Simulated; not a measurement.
**Sr2TlCd: one candidate structure**

Aim: relax Sr2TlCd from this start, ZnCu2Ni type (P4/mmm, No. 123), and see where it ends.

Program: an electronic-structure code. Level of theory: DFT PBE, scalar-relativistic, plane waves, PAW. These are calculated values, not measurements.

## (1) The starting structure

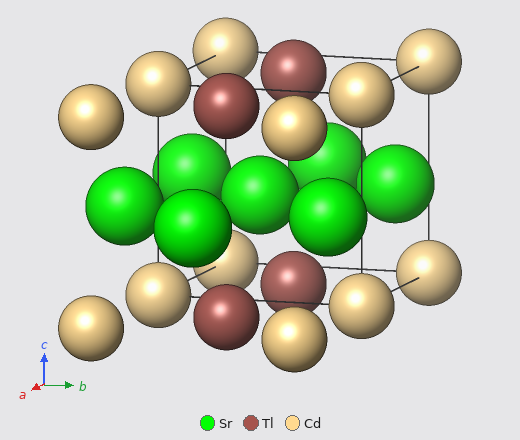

The starting structure, seen slightly off an axis (strontium green, thallium brown, cadmium orange). 2×1×1 cells are drawn. Atoms on the faces are drawn again on the opposite ones.

Coordinates:

```
CELL_PARAMETERS angstrom
5.07672 0.00000 0.00000
0.00000 5.07672 0.00000
0.00000 0.00000 5.07672
ATOMIC_POSITIONS crystal
Sr 0.00000 0.50000 0.50000
Sr 0.50000 0.00000 0.50000
Tl 0.50000 0.50000 0.00000
Cd 0.00000 0.00000 0.00000
```

## (2) A first look at the start

The input, input.yaml:

```yaml
crystal:
  lattice:
    - [5.0767246776, 0.0, 0.0]
    - [0.0, 5.0767246776, 0.0]
    - [0.0, 0.0, 5.0767246776]
  atoms:
    - { symbol: Sr, position: [0.0, 0.5, 0.5] }
    - { symbol: Sr, position: [0.5, 0.0, 0.5] }
    - { symbol: Tl, position: [0.5, 0.5, 0.0] }
    - { symbol: Cd, position: [0.0, 0.0, 0.0] }
basis:
  ecutwfc: 420
kpoints:
  mp_grid: { grid: [4, 4, 4] }
hamiltonian:
  xc: pbe
scf:
  occupations: { method: gaussian, width: 0.1 }
  lower_state_search: "off"
output:
  forces: true
  stress: true
  eigenvalues: true
```

Launch:

```
$ dft run input.yaml --threads 1 --pin off --max-ram 2560MiB --backend cpu --events-out ev --progress --plain --runs-dir out
```

Standard output, cut to the lines that bear on the results:

```text
[...]
SCF converged after 7 iterations
Free energy (F): -26788.082482 eV
[...]
E sigma→0 (E₀):  -26788.072544 eV
Entropy (-TS):   -0.019877 eV (-4.969 meV/atom)
Fermi energy:    8.987685 eV
[...]
--- Forces (eV/Å), atoms counted from 1 ---
  atom   1  Sr     0.00000000     0.00000000     0.00000000
  atom   2  Sr    -0.00000000     0.00000000     0.00000000
  atom   3  Tl     0.00000000     0.00000000     0.00000000
  atom   4  Cd     0.00000000     0.00000000     0.00000000
[...]
--- Stress (GPa, compression-positive) ---
        2.348531       0.000000       0.000000
        0.000000       2.348531       0.000000
        0.000000       0.000000      -3.009550
  P = ⅓ Tr σ = 0.5625 GPa (5.625 kbar)
--- Band table (eV; the first three rows and the last of 18) ---
[...]
```

Run time: 4.1 s. Hardware: 1 thread of Arm Neoverse V2, shared host; peak memory 0.39 GiB.

The probe gives pressure 0.6 GPa, largest force 0.00 eV/Å, gap on this mesh none (metal). The gap decides the next run's mesh: 10×10×10 points.

## (3) Full relaxation

input.yaml, as its differences from that of step 2:

```diff
@@ -13,3 +13,3 @@
 kpoints:
-  mp_grid: { grid: [4, 4, 4] }
+  mp_grid: { grid: [10, 10, 10] }
 hamiltonian:
@@ -18,3 +18,2 @@
   occupations: { method: gaussian, width: 0.1 }
-  lower_state_search: "off"
 output:
@@ -23 +22,6 @@
   eigenvalues: true
+relax:
+  adjacent_minimum: "off"
+  f_tol: 0.01
+  max_steps: 80
+  cell: { stress_tol: 0.05 }
```

Launch:

```
$ dft run input.yaml --threads 1 --pin off --max-ram 2560MiB --backend cpu --events-out ev --progress --plain --runs-dir out
```

Standard output:

```text
Warning: RAYON_NUM_THREADS=1 ignored (pool sized by the plan → 1); use --threads N
Engine: dft, aarch64-unknown-linux-gnu
Pseudopotentials: kind: paw
Pseudopotential: Sr, paw, valence charge 10, recommended cutoff 420 eV (normal), Sr.paw
Pseudopotential: Tl, paw, valence charge 13, recommended cutoff 420 eV (normal), Tl.paw
Pseudopotential: Cd, paw, valence charge 20, recommended cutoff 420 eV (normal), Cd.paw
Functional definition: PBE
  parameter kappa = 0.804
  parameter beta = 0.06672455060314922
  exchange = pbe_x(kappa = kappa, mu = beta*pi^2/3)
  correlation = pbe_c(beta = beta)
Crystal: 4 atoms, lattice volume = 130.843 Å³
Basis set: ecut = 420 eV, 2517 PW (Γ), exchange–correlation on 72×72×72 points (8 copies of the dense FFT grid, shifted against one another)
Bands: 32, of which v1, the nominal top of the filled ones, is band 27 counted from 1 (26 counted from 0)
Symmetry: 16 space group operations
Space group: P4/mmm (ITA 123), of the structure as read, at distance tolerance 5.1e-5 Å
k-points: 126 of 1000
Non-local potential: Sr, projectors of the file, l = 0: 3, l = 1: 2, l = 2: 2
Non-local potential: Tl, projectors of the file, l = 0: 2, l = 1: 2, l = 2: 2, l = 3: 1
Non-local potential: Cd, projectors of the file, l = 0: 3, l = 1: 2, l = 2: 2, l = 3: 1
PAW form: soft (Blöchl's): semilocal exchange-correlation on the pseudo side does not see the compensation charge
PAW one-centre angular grid: Sr, 110 points (default); XC on 64 Gauss nodes
PAW one-centre angular grid: Tl, 590 points (default); XC on 64 Gauss nodes
PAW one-centre angular grid: Cd, 590 points (default); XC on 64 Gauss nodes
Initial density: superposition of atomic densities (neutral atoms: chi_scale 0, normalization atom), corrected by the library's trained network
Initial wavefunctions: pseudopotential atomic-orbital guess
Functional: x = pbe(κ = 0.804, μ = 0.2195149727645171), c = pbe(β = 0.06672455060314922)
SCF iter   1: F=—  HF=-26788.049381 eV  |F-HF|=—  |Δ(HF+E_count)|=         —  Δρ=2.10e-3  dr2=2.16e-2  ethr=1.77e-3  ⟨swp⟩=8.9  Hψ=19556  notcnv=0
preconditioner: auto → Kerker (q_TF=auto, 2.347 Å⁻¹)  [metal: Δε(μ)=0.008 eV  Ē_g=12.555 eV  σ=0.100 eV  W_gap=0.05  n_scr=26 (ndim 8)  ℏωp=20.8 eV  f_vac=0.000  D(μ)=3.75/eV (n_scr^D=26)]
SCF iter   2: F=—  HF=-26788.050566 eV  |F-HF|=—  |Δ(HF+E_count)|=   1.19e-3  Δρ=1.29e-3  dr2=8.25e-3  ethr=4.08e-5  ⟨swp⟩=2.4  Hψ=6637  notcnv=0  defer=1
SCF iter   3: F=—  HF=-26788.048872 eV  |F-HF|=—  |Δ(HF+E_count)|=   1.69e-3  Δρ=2.91e-4  dr2=3.99e-4  ethr=1.56e-5  ⟨swp⟩=2.0  Hψ=4409  notcnv=0  defer=1
SCF iter   4: F=—  HF=-26788.048814 eV  |F-HF|=—  |Δ(HF+E_count)|=   5.80e-5  Δρ=1.25e-4  dr2=5.17e-5  ethr=7.52e-7  ⟨swp⟩=2.2  Hψ=5649  notcnv=0  defer=1
SCF iter   5: F=—  HF=-26788.048800 eV  |F-HF|=—  |Δ(HF+E_count)|=   1.39e-5  Δρ=4.12e-5  dr2=2.49e-6  ethr=9.76e-8  ⟨swp⟩=2.1  Hψ=6011  notcnv=0  defer=1
SCF iter   6: F=—  HF=-26788.048800 eV  |F-HF|=—  |Δ(HF+E_count)|=   9.34e-8  Δρ=1.31e-5  dr2=5.11e-7  ethr=4.71e-9  ⟨swp⟩=2.0  Hψ=5758  notcnv=0  defer=1
SCF iter   7: F=-26788.048800 eV  HF=-26788.048800 eV  |F-HF|=6.02e-9  |Δ(HF+E_count)|=   3.03e-8  Δρ=3.75e-6  dr2=2.24e-8  ethr=1.89e-10  ⟨swp⟩=7.6  Hψ=20690  notcnv=0
SCF 1 converged in 7 iterations: F = -26788.048800 eV  dr2 = 2.24e-8
relax step   1: F+E_penalty+E_count = -26788.04879985 eV  Δ(F+E_penalty+E_count) = +0.000e0 eV  max|allowed force component| = 8.076e-29 eV/Å  Δτ_max = 0.0000 Å  P = +0.886 GPa  Ω = 130.843 Å³  (7 SCF iters, dr2 threshold 1.00e-7 eV, accepted)
Crystal: 4 atoms, lattice volume = 133.729 Å³
Basis set: ecut = 420 eV, 2609 PW (Γ), exchange–correlation on 72×72×72 points (8 copies of the dense FFT grid, shifted against one another)
Initial density: handed on by an earlier stage of this run
Initial wavefunctions: those handed on with the density
iter 1 solved again at ethr=8.27e-5 eV; its pass at ethr=3.10e-3 eV (dr2=4.38e-2 eV) is discarded
SCF iter   1: F=—  HF=-26788.269878 eV  |F-HF|=—  |Δ(HF+E_count)|=         —  Δρ=3.52e-3  dr2=4.44e-2  ethr=8.27e-5  ⟨swp⟩=1.3  Hψ=24192  notcnv=0
preconditioner: auto → Kerker (q_TF=auto, 2.338 Å⁻¹)  [metal: Δε(μ)=0.011 eV  Ē_g=12.551 eV  σ=0.100 eV  W_gap=0.06  n_scr=26 (ndim 8)  ℏωp=20.6 eV  f_vac=0.000  D(μ)=2.92/eV (n_scr^D=18)]
SCF iter   2: F=—  HF=-26788.263067 eV  |F-HF|=—  |Δ(HF+E_count)|=   6.81e-3  Δρ=2.30e-3  dr2=2.06e-2  ethr=8.27e-5  ⟨swp⟩=1.0  Hψ=4032  notcnv=0
SCF iter   3: F=—  HF=-26788.257032 eV  |F-HF|=—  |Δ(HF+E_count)|=   6.03e-3  Δρ=5.09e-4  dr2=4.62e-4  ethr=3.88e-5  ⟨swp⟩=2.0  Hψ=4603  notcnv=0
SCF iter   4: F=—  HF=-26788.256926 eV  |F-HF|=—  |Δ(HF+E_count)|=   1.06e-4  Δρ=2.31e-4  dr2=1.02e-4  ethr=8.73e-7  ⟨swp⟩=2.0  Hψ=7282  notcnv=0
SCF iter   5: F=—  HF=-26788.256908 eV  |F-HF|=—  |Δ(HF+E_count)|=   1.76e-5  Δρ=6.30e-5  dr2=5.16e-6  ethr=1.93e-7  ⟨swp⟩=2.0  Hψ=4985  notcnv=0
SCF iter   6: F=—  HF=-26788.256909 eV  |F-HF|=—  |Δ(HF+E_count)|=   1.58e-7  Δρ=1.97e-5  dr2=7.03e-7  ethr=9.74e-9  ⟨swp⟩=2.6  Hψ=6901  notcnv=0
SCF iter   7: F=-26788.256909 eV  HF=-26788.256909 eV  |F-HF|=1.13e-8  |Δ(HF+E_count)|=   2.19e-7  Δρ=4.84e-6  dr2=3.98e-8  ethr=7.55e-10  ⟨swp⟩=7.8  Hψ=18318  notcnv=0
SCF 2 converged in 7 iterations: F = -26788.256909 eV  dr2 = 3.98e-8
relax step   2: F+E_penalty+E_count = -26788.25690884 eV  Δ(F+E_penalty+E_count) = -2.081e-1 eV  max|allowed force component| = 2.751e-29 eV/Å  Δτ_max = 0.0000 Å  P = +0.479 GPa  Ω = 133.729 Å³  energy of the carried Pulay correction = -4.021e-4 eV  (7 SCF iters, dr2 threshold 4.00e-7 eV, accepted)
Crystal: 4 atoms, lattice volume = 134.713 Å³
Basis set: ecut = 420 eV, 2619 PW (Γ), exchange–correlation on 72×72×72 points (8 copies of the dense FFT grid, shifted against one another)
iter 1 solved again at ethr=3.67e-5 eV; its pass at ethr=3.10e-3 eV (dr2=1.94e-2 eV) is discarded
SCF iter   1: F=—  HF=-26788.432012 eV  |F-HF|=—  |Δ(HF+E_count)|=         —  Δρ=2.67e-3  dr2=1.99e-2  ethr=3.67e-5  ⟨swp⟩=2.2  Hψ=25774  notcnv=0
preconditioner: auto → Kerker (q_TF=auto, 2.335 Å⁻¹)  [metal: Δε(μ)=0.012 eV  Ē_g=12.499 eV  σ=0.100 eV  W_gap=0.07  n_scr=30 (ndim 8)  ℏωp=20.5 eV  f_vac=0.000  D(μ)=3.12/eV (n_scr^D=18)]
SCF iter   2: F=—  HF=-26788.428932 eV  |F-HF|=—  |Δ(HF+E_count)|=   3.08e-3  Δρ=1.72e-3  dr2=9.05e-3  ethr=3.67e-5  ⟨swp⟩=1.0  Hψ=4035  notcnv=0
SCF iter   3: F=—  HF=-26788.426247 eV  |F-HF|=—  |Δ(HF+E_count)|=   2.68e-3  Δρ=2.30e-4  dr2=1.26e-4  ethr=1.71e-5  ⟨swp⟩=2.0  Hψ=4759  notcnv=0
SCF iter   4: F=—  HF=-26788.426259 eV  |F-HF|=—  |Δ(HF+E_count)|=   1.22e-5  Δρ=1.31e-4  dr2=2.47e-5  ethr=2.38e-7  ⟨swp⟩=2.0  Hψ=7159  notcnv=0
SCF iter   5: F=—  HF=-26788.426255 eV  |F-HF|=—  |Δ(HF+E_count)|=   4.24e-6  Δρ=4.40e-5  dr2=2.29e-6  ethr=4.65e-8  ⟨swp⟩=2.0  Hψ=7181  notcnv=0
SCF iter   6: F=-26788.426255 eV  HF=-26788.426255 eV  |F-HF|=9.61e-8  |Δ(HF+E_count)|=   2.07e-7  Δρ=1.22e-5  dr2=2.08e-7  ethr=7.55e-10  ⟨swp⟩=8.1  Hψ=19845  notcnv=0
SCF 3 converged in 6 iterations: F = -26788.426255 eV  dr2 = 2.08e-7
relax step   3: F+E_penalty+E_count = -26788.42625536 eV  Δ(F+E_penalty+E_count) = -1.693e-1 eV  max|allowed force component| = 5.054e-29 eV/Å  Δτ_max = 0.0000 Å  P = +0.306 GPa  Ω = 134.713 Å³  energy of the carried Pulay correction = -5.262e-4 eV  (6 SCF iters, dr2 threshold 4.00e-7 eV, accepted)
[... from here on, the SCF cycles and remarks between the steps are left out ...]
relax step   4: F+E_penalty+E_count = -26788.54036355 eV  Δ(F+E_penalty+E_count) = -1.141e-1 eV  max|allowed force component| = 3.708e-29 eV/Å  Δτ_max = 0.0000 Å  P = +0.393 GPa  Ω = 134.411 Å³  energy of the carried Pulay correction = -4.693e-4 eV  (6 SCF iters, dr2 threshold 4.00e-7 eV, accepted)
relax step   5: F+E_penalty+E_count = -26788.60075162 eV  Δ(F+E_penalty+E_count) = -6.039e-2 eV  max|allowed force component| = 2.879e-29 eV/Å  Δτ_max = 0.0000 Å  P = +0.150 GPa  Ω = 135.072 Å³  energy of the carried Pulay correction = -5.465e-4 eV  (6 SCF iters, dr2 threshold 4.00e-7 eV, accepted)
relax step   6: F+E_penalty+E_count = -26788.60112108 eV  Δ(F+E_penalty+E_count) = -3.695e-4 eV  max|allowed force component| = 9.664e-30 eV/Å  Δτ_max = 0.0000 Å  P = +0.016 GPa  Ω = 135.108 Å³  energy of the carried Pulay correction = -5.430e-4 eV  (5 SCF iters, dr2 threshold 3.27e-7 eV, accepted)
relax step   7: F+E_penalty+E_count = -26788.60608568 eV  Δ(F+E_penalty+E_count) = -4.965e-3 eV  max|allowed force component| = 4.142e-29 eV/Å  Δτ_max = 0.0000 Å  P = +0.006 GPa  Ω = 135.515 Å³  energy of the carried Pulay correction = -6.046e-4 eV  (5 SCF iters, dr2 threshold 4.00e-7 eV, accepted)
relax step   8: F+E_penalty+E_count = -26788.60633480 eV  Δ(F+E_penalty+E_count) = -2.491e-4 eV  max|allowed force component| = 9.861e-30 eV/Å  Δτ_max = 0.0000 Å  P = -0.002 GPa  Ω = 135.486 Å³  energy of the carried Pulay correction = -5.994e-4 eV  (5 SCF iters, dr2 threshold 2.54e-8 eV, accepted)
relax step   9: F+E_penalty+E_count = -26788.61715773 eV  Δ(F+E_penalty+E_count) = -1.082e-2 eV  max|allowed force component| = 3.116e-29 eV/Å  Δτ_max = 0.0000 Å  P = +0.178 GPa  Ω = 135.486 Å³  stress off target by 2.65e-1 GPa  SCF on the basis re-selected at this cell (its energy is not comparable with the rows above)  (7 SCF iters)
relax step  10: F+E_penalty+E_count = -26788.61820112 eV  Δ(F+E_penalty+E_count) = -1.043e-3 eV  max|allowed force component| = 1.140e-28 eV/Å  Δτ_max = 0.0000 Å  P = +0.016 GPa  Ω = 136.330 Å³  energy of the carried Pulay correction = -1.172e-4 eV  (5 SCF iters, dr2 threshold 1.76e-7 eV, accepted)
iter 1 solved again at ethr=1.18e-7 eV; its pass at ethr=3.10e-3 eV (dr2=6.28e-5 eV) is discarded
SCF iter   1: F=—  HF=-26788.618338 eV  |F-HF|=—  |Δ(HF+E_count)|=         —  Δρ=1.27e-5  dr2=8.75e-8  ethr=1.18e-7  ⟨swp⟩=4.1  Hψ=32896  notcnv=0
preconditioner: auto → Kerker (q_TF=auto, 2.331 Å⁻¹)  [metal: Δε(μ)=0.031 eV  Ē_g=12.430 eV  σ=0.100 eV  W_gap=0.17  n_scr=30 (ndim 8)  ℏωp=20.4 eV  f_vac=0.000  D(μ)=2.44/eV (n_scr^D=10)]
SCF iter   2: F=—  HF=-26788.618320 eV  |F-HF|=—  |Δ(HF+E_count)|=   1.80e-5  Δρ=6.66e-6  dr2=2.90e-8  ethr=1.65e-10  ⟨swp⟩=2.7  Hψ=7918  notcnv=0
SCF iter   3: F=—  HF=-26788.618320 eV  |F-HF|=—  |Δ(HF+E_count)|=   5.76e-8  Δρ=1.61e-6  dr2=5.53e-9  ethr=5.48e-11  ⟨swp⟩=2.7  Hψ=5864  notcnv=0
SCF iter   4: F=—  HF=-26788.618320 eV  |F-HF|=—  |Δ(HF+E_count)|=  1.35e-10  Δρ=7.17e-7  dr2=7.13e-10  ethr=1.04e-11  ⟨swp⟩=2.0  Hψ=5245  notcnv=0
SCF iter   5: F=—  HF=-26788.618320 eV  |F-HF|=—  |Δ(HF+E_count)|=  1.09e-11  Δρ=2.30e-7  dr2=8.07e-11  ethr=1.35e-12  ⟨swp⟩=2.0  Hψ=7236  notcnv=0
SCF iter   6: F=-26788.618320 eV  HF=-26788.618320 eV  |F-HF|=7.28e-12  |Δ(HF+E_count)|=  1.09e-11  Δρ=4.43e-8  dr2=1.80e-12  ethr=1.00e-12  ⟨swp⟩=6.0  Hψ=16661  notcnv=0
SCF 11 converged in 6 iterations: F = -26788.618320 eV  dr2 = 1.80e-12
relax step  11: F+E_penalty+E_count = -26788.61831978 eV  Δ(F+E_penalty+E_count) = -1.187e-4 eV  max|allowed force component| = 8.125e-29 eV/Å  Δτ_max = 0.0000 Å  P = +0.016 GPa  Ω = 136.330 Å³  stress off target by 3.10e-2 GPa  SCF on the basis re-selected at this cell (its energy is not comparable with the rows above)  (6 SCF iters)
basis re-selected at this cell: Δ(F+E_penalty+E_count) = -1.187e-4 eV, ΔP = -0.000 GPa vs the last step (what re-selecting the basis moved, of the pressure what is left beyond the Pulay correction that the steps carried, after the strain that the cell walked since its last selection, with what the two solves' SCF thresholds leave and, on support functions, any second-order correction that the steps lacked; it is no measure of the basis error at this ecutwfc). This SCF's stress stands 3.10e-2 GPa from its target on what of the cell is left free (relax.cell.stress_tol is 5.00e-2 GPa) and its largest allowed force component is 8.13e-29 eV/Å (relax.f_tol is 1.00e-2 eV/Å): within both
SCF converged after 6 iterations
Free energy (F): -26788.618320 eV
Harris-Foulkes:  -26788.618320 eV  (|F-HF|=7.28e-12)
Internal energy: -26788.606128 eV  (E = F + TS)
E sigma→0 (E₀):  -26788.612224 eV
Entropy (-TS):   -0.012192 eV (-3.048 meV/atom)
Fermi energy:    8.548467 eV
--- Per-component energies (eV) ---
  E_band       = -714.187262
  E_kinetic    = 1326.972196
  E_local      = -6307.001543  (includes V_loc(G=0)·N_el)
  E_nonlocal   = 751.927460
  E_hartree    = 2546.800463
  E_xc         = -752.658963
  E_vxc        = -686.160520  (∫ρ·V_xc dr)
  E_paw        = -19636.080956  (= ΣΔE_a)
  E_vpaw       = -893.525766  (= ΣTr[D̂ρ^β])
  E_aug_tail   = 0.000045  (compensation charges beyond the density's cutoff)
  E_ewald      = -4718.564830
  E_smearing   = -0.012192  (= −TS)
  E_closure    = 0.000000  (closes the sum)
  Σ components = -26788.618320   (vs F -26788.618320, Δ=0.00e0)
--- Forces (eV/Å), atoms counted from 1 ---
  atom   1  Sr     0.00000000     0.00000000     0.00000000
  atom   2  Sr     0.00000000     0.00000000     0.00000000
  atom   3  Tl    -0.00000000     0.00000000     0.00000000
  atom   4  Cd    -0.00000000     0.00000000     0.00000000
  max |Σ_I F_I| component: 7.89e-29 eV/Å
--- Stress (GPa, compression-positive) ---
        0.030950       0.000000       0.000000
        0.000000       0.030950       0.000000
        0.000000       0.000000      -0.014461
  P = ⅓ Tr σ = 0.0158 GPa (0.158 kbar)
--- Band table (eV; the first three rows and the last of 126) ---
  k-point 0: bands = ["-94.1263", "-55.1715", "-55.1715", "-55.1647", "-27.3184", "-27.3022", "-9.4160", "-9.4160", "-9.2705", "-9.2705", "-9.2603", "-9.2307", "-2.7432", "-2.7014", "-2.6775", "-2.6775", "-2.6433", "-0.0416", "-0.0196", "0.0329", "0.0329", "0.0463", "1.4296", "4.5148", "8.0788", "8.0788", "9.4890", "9.8715", "9.8900", "11.7834", "11.7834", "12.0125"]
  k-point 1: bands = ["-94.1263", "-55.1715", "-55.1715", "-55.1647", "-27.3173", "-27.3012", "-9.4140", "-9.4140", "-9.2817", "-9.2689", "-9.2689", "-9.2501", "-2.7273", "-2.6981", "-2.6798", "-2.6798", "-2.6422", "-0.0252", "-0.0161", "0.0296", "0.0296", "0.0475", "1.5268", "4.6069", "8.0279", "8.0279", "9.6491", "9.6794", "9.9073", "11.3677", "11.5781", "11.5781"]
  k-point 2: bands = ["-94.1263", "-55.1715", "-55.1715", "-55.1648", "-27.3145", "-27.2985", "-9.4088", "-9.4088", "-9.3370", "-9.3006", "-9.2649", "-9.2649", "-2.6896", "-2.6858", "-2.6858", "-2.6856", "-2.6396", "-0.0073", "0.0179", "0.0212", "0.0212", "0.0509", "1.8081", "4.8832", "7.8953", "7.8953", "8.6959", "10.0068", "10.2357", "10.6602", "11.1726", "11.1726"]
  k-point 125: bands = ["-94.1263", "-55.1715", "-55.1715", "-55.1651", "-27.2993", "-27.2993", "-9.4446", "-9.4446", "-9.4168", "-9.4030", "-9.2443", "-9.2272", "-2.7410", "-2.7410", "-2.6927", "-2.6379", "-2.5794", "-0.0414", "-0.0414", "-0.0090", "0.0313", "0.1361", "2.8301", "5.5159", "7.7965", "8.1950", "8.1950", "8.4726", "9.6130", "9.6130", "12.1431", "12.1678"]
--- Relaxed structure (9 steps of the walk, 9 accepted, 2 SCFs on fresh bases) ---
  F+E_penalty+E_count = -26788.61831978 eV   max|allowed force component| = 8.125e-29 eV/Å   (the final SCF, on the basis selected at the relaxed cell)
  cell:  # Å, volume = 136.3300 Å³
    - [5.824148050254269, -2.8888949165808538e-34, 0.0]
    - [1.2518544638517033e-33, 5.824148050254269, 0.0]
    - [0.0, 0.0, 4.019081105071201]
  atoms:
    - { symbol: Sr, position: [-9.614939950017407e-36, 0.5000000000000001, 0.5] }
    - { symbol: Sr, position: [0.5000000000000001, -7.470246842563243e-37, 0.5] }
    - { symbol: Tl, position: [0.5000000000000001, 0.5000000000000001, 0.0] }
    - { symbol: Cd, position: [-9.400760071540202e-37, -4.9579747544791765e-37, 0.0] }
```

Run time: 5 min. Hardware: 1 thread of Arm Neoverse V2, shared host; peak memory 0.66 GiB.

Relaxation path:

```
step  E - E(step 1) (eV/cell)  largest force component (eV/Å)  pressure (GPa)  volume (Å³)
   1                   0.0000                          0.0000            0.89       130.84
   2                  -0.2081                          0.0000            0.48       133.73
   3                  -0.3775                          0.0000            0.31       134.71
   4                  -0.4916                          0.0000            0.39       134.41
   5                  -0.5520                          0.0000            0.15       135.07
   6                  -0.5523                          0.0000            0.02       135.11
   7                  -0.5573                          0.0000            0.01       135.52
   8                  -0.5575                          0.0000            0.00       135.49
   9                  -0.5684                          0.0000            0.18       135.49
  10                  -0.5694                          0.0000            0.02       136.33
  11                  -0.5695                          0.0000            0.02       136.33
```

Step 1 is the start. Steps 9, 11 each repeat the geometry before them on a plane-wave basis chosen anew, so the energy can jump there without any move.

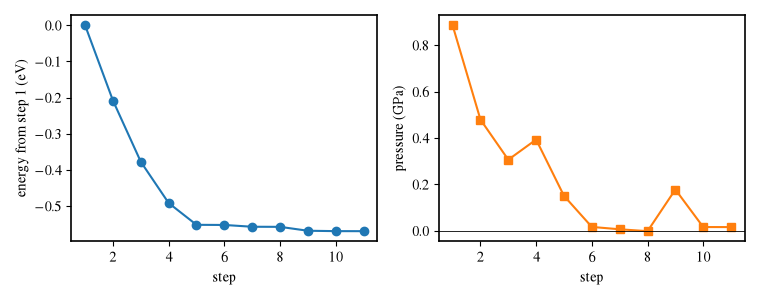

Energy and pressure along the relaxation.

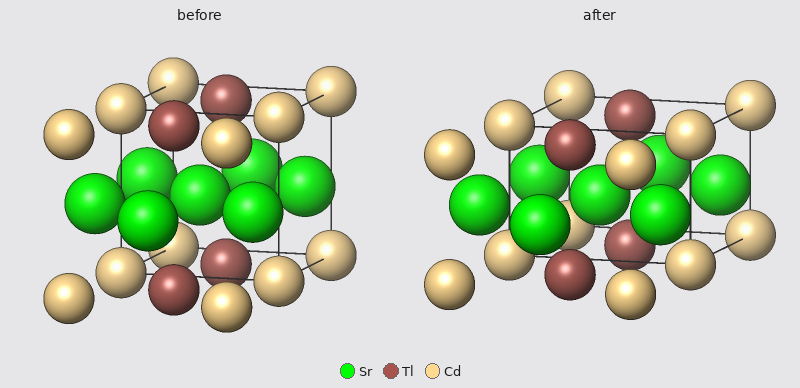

Before and after, at one scale.

|  | before | after | change |
| --- | --- | --- | --- |
| a (Å) | 5.077 | 5.824 | +14.7 % |
| b (Å) | 5.077 | 5.824 | +14.7 % |
| c (Å) | 5.077 | 4.019 | -20.8 % |
| volume (Å³/atom) | 32.71 | 34.08 | +4.2 % |
| shortest distance (Å) | 3.590 | 3.538 | -1.4 % |
| space group (0.01 Å) | P4/mmm | P4/mmm | same |

The run keeps the 16 symmetry operations of the start, so it could not have lowered the symmetry.

(Continued in part 2 of 2.)
